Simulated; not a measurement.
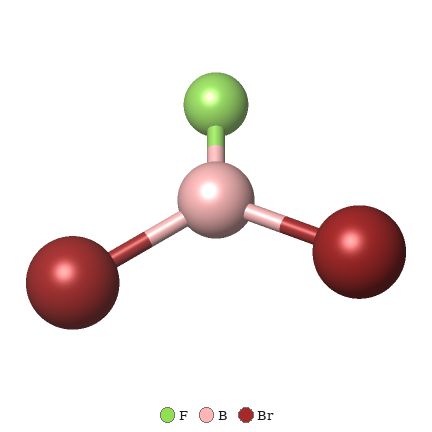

The picture shows the input geometry.

Input:

```yaml
crystal:
  periodic: [false, false, false]
  atoms:
    - {symbol: F, position_ang: [1.336279, 0.443607, 0.346472]}
    - {symbol: B, position_ang: [0.138198, 0.028051, 0.027989]}
    - {symbol: Br, position_ang: [-0.470947, -1.642032, 0.700916]}
    - {symbol: Br, position_ang: [-0.947929, 1.110075, -1.095678]}
basis:
  gaussian: {orbitals: def2-SVP}
hamiltonian: {xc: {name: PBE}}
md: {timestep: 0.5 fs, n_steps: 50, ensemble: nvt_langevin, temperature: 700, initial_velocities: maxwell_boltzmann, friction: 0.01, seed: 931}
```

It was started with:

```sh
dft run in.yaml --threads 4 --pin off --events-out ev --progress --plain --max-ram 10444MiB
```

What the program printed (its end):

```
mean field -143445.07304311 eV, -5271.5092037717 hartree, gradient 5.2e-5 eV, S^2 0.000000; 0 other end points of the search recorded, 0 dependent functions left out
the calculation of the forces begins
reference -143445.07307009 eV, -5271.5092047630 hartree; 42, 42 occupied and 50, 50 virtual orbitals, 992 factors
md step    48: t =    24.00 fs  T =   526.6 K  F+E_penalty+E_count = -143445.07304311 eV  E_kin = 0.272284 eV  (26 SCF iters)
these checks for a lower state are left out or cut short: starts, cluster_reference, orbital_swaps, neighbouring_geometries, increment
992 factors; their error is unknown
mean field -143445.08091804 eV, -5271.5094931699 hartree, gradient 5.2e-5 eV, S^2 0.000000; 0 other end points of the search recorded, 0 dependent functions left out
the calculation of the forces begins
reference -143445.08094503 eV, -5271.5094941618 hartree; 42, 42 occupied and 50, 50 virtual orbitals, 992 factors
md step    49: t =    24.50 fs  T =   505.7 K  F+E_penalty+E_count = -143445.08091804 eV  E_kin = 0.261447 eV  (26 SCF iters)
these checks for a lower state are left out or cut short: starts, cluster_reference, orbital_swaps, neighbouring_geometries, increment
992 factors; their error is unknown
mean field -143445.08903763 eV, -5271.5097915595 hartree, gradient 5.2e-5 eV, S^2 0.000000; 0 other end points of the search recorded, 0 dependent functions left out
the calculation of the forces begins
reference -143445.08906464 eV, -5271.5097925521 hartree; 42, 42 occupied and 50, 50 virtual orbitals, 992 factors
992 factors; their error is unknown
mean field -143445.08903763 eV, -5271.5097915595 hartree, gradient 5.2e-5 eV, S^2 0.000000; 1 other end points of the search recorded, 0 dependent functions left out
the calculation of the forces begins
reference -143445.08906464 eV, -5271.5097925521 hartree; 42, 42 occupied and 50, 50 virtual orbitals, 992 factors
md step    50: t =    25.00 fs  T =   517.0 K  F+E_penalty+E_count = -143445.08903763 eV  E_kin = 0.267331 eV  (25 SCF iters)
Total energy: -143445.08906464 eV, -5271.5097925521 hartree
Atom 0 at     1.317646     0.494234     0.512668 Å, force    -0.798113     0.009787    -0.707574 eV/Å
Atom 1 at     0.142552     0.085333    -0.006800 Å, force     0.850559    -0.538114     1.291110 eV/Å
Atom 2 at    -0.461768    -1.652614     0.572898 Å, force     0.070229     0.002101    -0.129921 eV/Å
Atom 3 at    -0.978174     1.154177    -1.060865 Å, force    -0.122675     0.526227    -0.453615 eV/Å
Dipole moment:    -0.084944     0.045180    -0.086770 e Å
```

Self-consistency was reached.

Time and hardware: a run of the calculation behind this (4 atoms in its input) took 15 s (wall time) on 4 threads of Intel Xeon 6975P-C. The host was shared with other jobs. The program was a development build.
